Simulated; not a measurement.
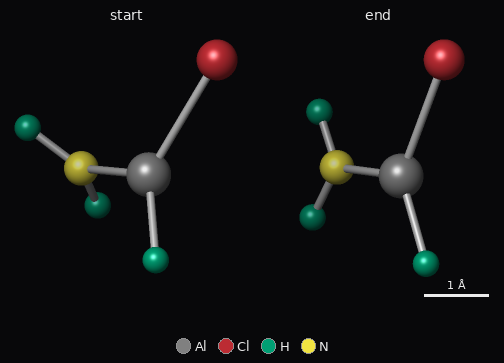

The structure of AlNH3Cl before (left) and after (right) a relaxation, at one scale.

The picture is a ball-and-stick view, seen from a free direction.

The run prepares the start of a later molecular dynamics calculation, from a guessed geometry.

Theory: RKS B3LYP-D4/cc-pVDZ. Settings: no spin polarisation; force threshold 0.02 eV/Å; at most 40 steps.

Question: Summarise the run.

Answer: After 7 accepted moves (8 points after the start) the energy has fallen by 16.3 kcal/mol. Largest force component: 2.1 eV/Å at the start, 0.015 eV/Å at the end. The line search rejected the trial step at point 6 of the run, counted from 0. The largest moves after the best rigid fit, 0.75 Å, are those of H atoms. By element the largest moves are H 0.75 Å, Cl 0.40 Å, N 0.10 Å, Al 0.06 Å. Some distances before and after: Al–N 1.920 → 1.776 Å, Al–Cl 2.230 → 2.139 Å, H–N 1.060 → 1.016 Å, Al–H 1.560 → 1.572 Å. Among the angles between lasting bonds that change: H–N–H 120.0° → 110.2°, Al–N–H 120.0° → 125.0°, Cl–Al–N 120.0° → 116.8°. Among other motions, groups turn about Al–N by about 65°. The run took 26 s on 1 thread of Arm Neoverse V1, on a shared host, peak memory 0.13 GiB.
